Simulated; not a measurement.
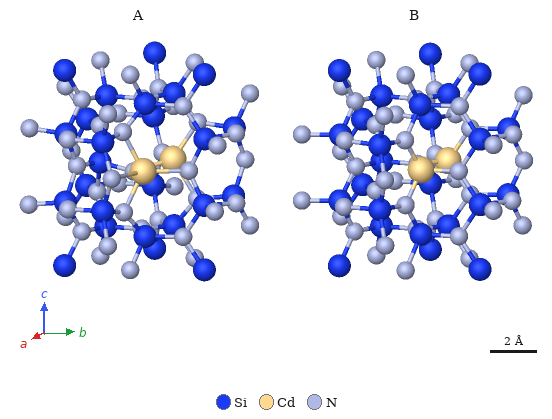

Two geometries of a defect cell of composition Si$_{16}$Cd$_{2}$N$_{24}$, drawn at one scale. One is the start of a relaxation, the other its converged end. Style: ball-and-stick. Shown: the atoms within 5.8 Å of the atom that moves most (axes of the cell of the calculation, reduced to other axes (origin shifted)), slightly off an axis. Lengths and directions refer to the drawn axes.

The calculation used DFT, PBEsol, PAW, plane waves. Settings: plane-wave cutoff 420 eV; k-point mesh 1 × 1 × 1; mesh shifted by (0.25, 0.25, 0.25); collinear spin; atoms relaxed in a fixed cell; force threshold 0.03 eV/Å; at most 80 steps.

Question: Which geometry has the lower energy?

Answer: Structure A is the relaxed one. The atoms of the start lie slightly off their symmetric places, so part of the fall in energy undoes that. Over 14 accepted moves (17 points after the start) the energy falls by 11.399 eV per cell of the calculation. The largest force component goes from 13 to 0.026 eV/Å. The line search rejected the trial steps at points 3, 9, 11 of the run. The atom that moves furthest is an N atom (0.48 Å roughly along [0 −1 −1]). Largest moves by element: N 0.48 Å, Cd 0.42 Å, Si 0.27 Å. The lattice vectors keep their values. Among the contacts that change: Cd–N 3.308 → 2.575 Å, Cd–N 1.718 → 2.125 Å, Cd–N 1.779 → 2.172 Å, Cd–N 1.691 → 2.034 Å. New bonds form, among them: Cd–N (3.31 → 2.57 Å). Bond angles that change, for instance: N–Cd–N 109.5° → 83.1°, Si–N–Cd 123.2° → 100.6°, Si–N–Cd 122.4° → 100.2°. Cost: 88 s on 7 threads of Arm Neoverse-V2, peak memory 1.3 GiB.

Limits of the set-up: the periodic images lie only 7.6 Å apart, so the values are limited by the cell's size.
